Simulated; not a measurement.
# Short-range order in amorphous ZrO₂

Amorphous ZrO₂ at 5.36 g/cm³. 84 atoms were melted at 5000 K with the pair potential of Pedone and co-workers (2006) and cooled to 300 K at 50 K/ps. After that the atoms were relaxed with PBE in the fixed cell. The density was set from the start. At this density PBE finds a pressure of 1.6 GPa: the cell would rather grow. g(r) compares the number of pairs at each distance with that of a uniform spread of atoms; distances are smeared by 0.05 Å.

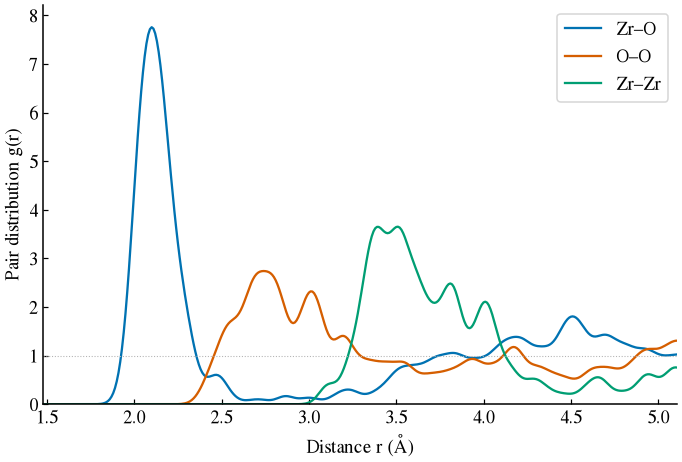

g(r) of Zr–O peaks at 2.1 Å. Counted to 2.7 Å, a Zr atom has 6.4 O neighbours on average. The curves end at 5.1 Å, half the width of the periodic box.

Values given without a source come from calculations.

Measured cost: 55 s on 4 threads of AMD EPYC 9R14 (Zen 4), shared host (relaxation of atoms, PBE, ZrO2, 84 atoms, k-mesh 1×1×1, cutoff 420 eV).
